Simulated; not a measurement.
Si$_{2}$H$_{6}$SF$_{2}$: several calculations on one system

### Relaxation

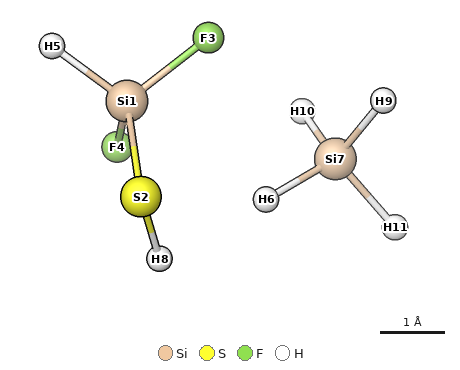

Si$_{2}$H$_{6}$SF$_{2}$, before the relaxation. A ball-and-stick model, seen at a tilt.

The run was meant to prepare an end point of a later path (reaction) calculation, from a guessed geometry; whether the relaxed structure still is that end point isn't judged here.

Computed with RKS PBE0-D4/def2-SVP.

The input:
```yaml
crystal:
  periodic: [false, false, false]
  atoms:
    - { symbol: Si, position_ang: [-1.681025, -0.312989, 0.279802] }
    - { symbol: S, position_ang: [-1.285041, 1.257187, 1.686194] }
    - { symbol: F, position_ang: [-1.203483, 0.068105, -1.217038] }
    - { symbol: F, position_ang: [-0.886748, -1.642293, 0.724789] }
    - { symbol: H, position_ang: [-3.126366, -0.599495, 0.186337] }
    - { symbol: H, position_ang: [0.90235, 0.385128, 0.432252] }
    - { symbol: Si, position_ang: [1.661439, 0.120563, -0.77352] }
    - { symbol: H, position_ang: [-0.22062, 0.616104, 2.212294] }
    - { symbol: H, position_ang: [1.413447, 1.201543, -1.773513] }
    - { symbol: H, position_ang: [1.308886, -1.213602, -1.338291] }
    - { symbol: H, position_ang: [3.117062, 0.119747, -0.419205] }
basis:
  gaussian: { orbitals: def2-SVP }
hamiltonian:
  xc: pbe0
  dispersion: d4
relax:
  f_tol: 0.03
  max_steps: 50
```

Command:
```bash
dft run input.yaml --threads 2 --pin off --max-ram 3072MiB --backend cpu --events-out ev --progress --plain --runs-dir out
```

### What does the optimiser find from here?

The largest move after the best rigid fit is that of S2, 0.60 Å. By element the largest moves are S 0.60 Å, H 0.54 Å, F 0.30 Å, Si 0.28 Å. Some distances before and after: H6–Si7 1.449 → 1.496 Å, Si1–S2 2.145 → 2.108 Å, Si7–H11 1.498 → 1.494 Å, S2–H8 1.349 → 1.354 Å. Among the angles between lasting bonds that change: F3–Si1–H5 106.0° → 109.7°, F3–Si1–F4 107.7° → 104.4°, S2–Si1–F4 109.4° → 111.7°. Among other motions, groups turn about Si1–S2 by about 45°. The energy falls by 4.77 kcal/mol in 12 accepted moves (13 points after the start). The largest force component goes from 0.84 to 0.018 eV/Å. The line search rejected the trial step at point 12 of the run, counted from 0. The forces were under the threshold at step 7 (counted from 0), but the run went on from there. The run took 28 s on 2 threads of Intel(R) Xeon(R) 6975P-C (Granite Rapids), with other jobs on the host, peak memory 0.28 GiB.

History of the run:

| step | E − E(0), kcal/mol | largest force component, eV/Å | note |
| --- | --- | --- | --- |
| 0 | 0.00 | 0.8430 |  |
| 1 | -3.18 | 0.2740 |  |
| 2 | -4.01 | 0.2119 |  |
| 3 | -4.22 | 0.2994 |  |
| 4 | -4.34 | 0.2629 |  |
| 5 | -4.66 | 0.3237 |  |
| 6 | -4.73 | 0.0586 |  |
| 7 | -4.75 | 0.0229 |  |
| 8 | -4.76 | 0.1070 |  |
| 9 | -4.76 | 0.0421 |  |
| 10 | -4.77 | 0.0114 |  |
| 11 | -4.77 | 0.0322 |  |
| 12 | -4.77 | 0.0557 | rejected |
| 13 | -4.77 | 0.0177 |  |

The structure at the end:

```xyz
11

Si   -1.9175   -0.3788    0.3948
S    -1.7072    0.9730    1.9990
F    -1.2376    0.2098   -0.9497
F    -1.1324   -1.7592    0.6706
H    -3.3475   -0.6509    0.1521
H     1.4058    0.4330    0.5209
Si    1.9341    0.1146   -0.8422
H    -0.3590    1.0196    1.8852
H     1.5379    1.1937   -1.7906
H     1.3995   -1.2034   -1.2847
H     3.4237    0.0487   -0.7554
```

The end point in the same view:

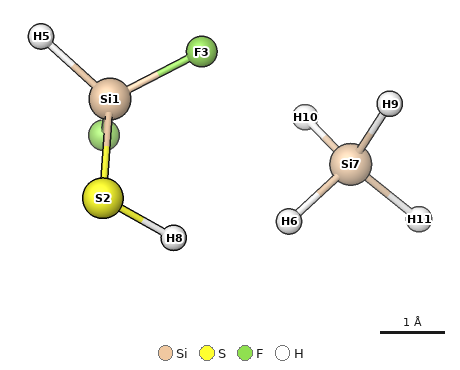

### Relaxation

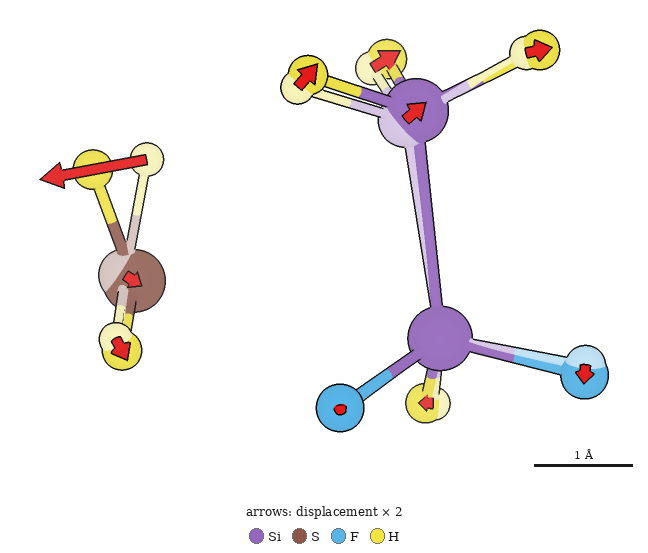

This is a relaxation of Si$_{2}$H$_{6}$SF$_{2}$. The starting structure is drawn faded, the final one solid; red arrows show the displacements, magnified 2 times. The two geometries are superimposed by the best rigid fit.

A ball-and-stick model, seen from a free direction.

The run was meant to prepare an end point of a later path (reaction) calculation, from a guessed geometry; whether the relaxed structure still is that end point isn't judged here.

Level of theory: RKS PBE0-D4/def2-SVP. (no spin polarisation; force threshold 0.03 eV/Å; at most 50 steps)

> Which element moves most?

Hydrogen: up to 0.56 Å, against 0.15 Å for silicon.

> What did the optimiser do to the structure, and how much energy did it gain?

Over 8 geometry steps the energy falls by 10.4 kJ/mol. The largest force component goes from 1.1 to 0.013 eV/Å. The atom that moves furthest after the best rigid fit is an H atom (0.56 Å). By element the largest moves are H 0.56 Å, Si 0.15 Å, S 0.11 Å, F 0.10 Å. Among the contacts that change: Si–Si 2.259 → 2.345 Å, H–S 1.356 → 1.350 Å. The run took 19 s on 2 threads of Intel(R) Xeon(R) 6975P-C (Granite Rapids), with other jobs on the host, peak memory 0.27 GiB.

Limits of the set-up: the start holds two separate molecules, 2.2 Å apart at their closest, whose relative position is a soft coordinate.

### Path

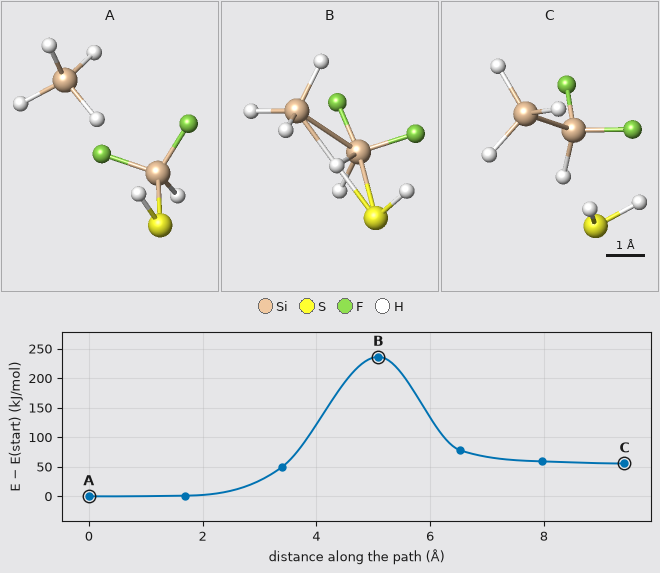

A nudged-elastic-band calculation for Si$_{2}$H$_{6}$SF$_{2}$, made up at the start of SiH$_{2}$SF$_{2}$ and SiH4. Images are numbered from 0 (start) to 6 (end). Frames A to C are images 0, 3, 6. A ball-and-stick model, seen from a free direction.

The calculation used RKS PBE0-D4/def2-SVP. Run with 5 movable images; climbing image; force threshold 0.05 eV/Å; iteration limit 60; starting path through a guess of the saddle point.

> What happens along the path, and what is the barrier?

The energy climbs by 236.3 kJ/mol to image 3 and then falls by 180.6 kJ/mol, so the end point sits at +55.6 kJ/mol. Breaking: H–Si (1.50 → 3.41 Å), S–Si (2.11 → 3.37 Å). Forming: H–S (3.49 → 1.35 Å), Si–Si (4.08 → 2.34 Å). The band converged in 19 iterations. The largest component of the band force went from 18 to 0.034 eV/Å. The climbing image converged on the top of the path. Its vibrational analysis gives one imaginary mode (954i cm⁻¹), as a transition state must have.

Limits of the set-up: the start holds two separate molecules, 2.3 Å apart at their closest, whose relative position is a soft coordinate.

Cost: 3.1 min on 2 threads of Intel(R) Xeon(R) 6975P-C (Granite Rapids), on a shared host, peak memory 0.29 GiB.
